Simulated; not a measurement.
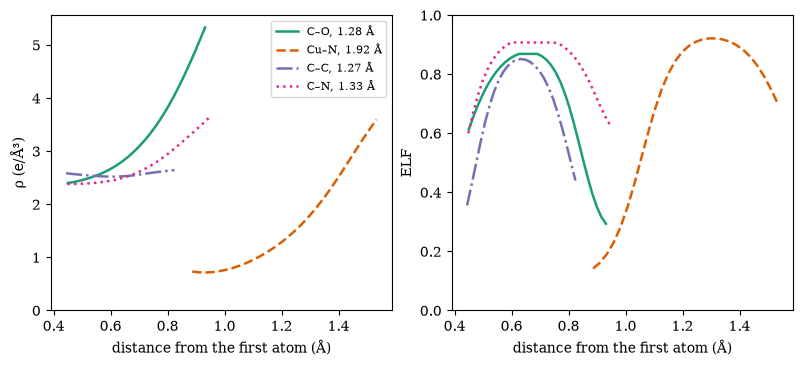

Figure. C7H10CuNO. Electron density and electron localisation function along straight lines between neighbouring atoms. The curves leave out the atomic cores.

Geometry: PBE-D4/def2-SVP; not at a stationary point (largest force 1.5 eV/Å).

The calculation used RKS PBE0-D4/def2-TZVP.

The calculation's input:

```
crystal:
  periodic: [false, false, false]
  atoms:
    - {symbol: Cu, position_ang: [-0.856029, -1.635255, 0.000253]}
    - {symbol: O, position_ang: [1.035572, -1.255679, -0.216005]}
    - {symbol: C, position_ang: [1.504313, -0.060092, -0.185312]}
    - {symbol: C, position_ang: [3.010585, 0.055224, -0.353579]}
    - {symbol: C, position_ang: [0.761423, 1.125507, -0.004925]}
    - {symbol: C, position_ang: [-0.645022, 1.221558, 0.171957]}
    - {symbol: C, position_ang: [-1.234218, 2.612489, 0.298202]}
    - {symbol: N, position_ang: [-1.458722, 0.172601, 0.202851]}
    - {symbol: H, position_ang: [3.273775, 0.771212, -1.158531]}
    - {symbol: H, position_ang: [3.480766, 0.427124, 0.580603]}
    - {symbol: H, position_ang: [3.432133, -0.937939, -0.593311]}
    - {symbol: H, position_ang: [1.325125, 2.069584, -0.005087]}
    - {symbol: H, position_ang: [-0.617649, 3.250962, 0.961145]}
    - {symbol: H, position_ang: [-2.266815, 2.584735, 0.699569]}
    - {symbol: H, position_ang: [-1.264585, 3.108952, -0.694584]}
    - {symbol: H, position_ang: [-2.439282, 0.437731, 0.338239]}
    - {symbol: C, position_ang: [-1.106941, -3.573617, -0.096718]}
    - {symbol: C, position_ang: [-2.233798, -3.020227, 0.079612]}
    - {symbol: H, position_ang: [-0.384592, -4.378353, -0.239739]}
    - {symbol: H, position_ang: [-3.316028, -2.976516, 0.215350]}
basis:
  gaussian: {orbitals: def2-TZVP, initial_orbitals: start.molden}
hamiltonian: {xc: pbe0, dispersion: d4}
scf: {omitted_lower_state_checks: [starts]}
output: {forces: true, orbitals: {seedname: orbitals}}
```

Command:

```sh
dft run in.yaml --threads 4 --pin off --events-out ev --progress --plain --max-ram 6963MiB
```

Compare the contacts.

C–O (1.28 Å): the density is about 2.8 e/Å³ at the midpoint; the ELF peaks at about 0.85 between the atoms (a short, strongly polar bond).
Cu–N (1.92 Å): ρ is about 0.72 e/Å³ halfway; the ELF peaks at about 0.90 in the valence shell of N, 0.6 Å from its nucleus, and is about 0.25 at the midpoint.
C–C (1.27 Å): the density is about 2.5 e/Å³ at the midpoint; the ELF peaks at about 0.85 between the atoms: a short, multiple covalent bond.
C–N (1.33 Å): ρ at the midpoint is about 2.5 e/Å³; the ELF peaks at about 0.90 between the atoms; localised, covalent bonding.

The PBE0-D4/def2-TZVP single point behind this (20 atoms in its input) took 25 s of wall time on 4 threads of Arm Neoverse V1. The host was shared, and the program was a development build.
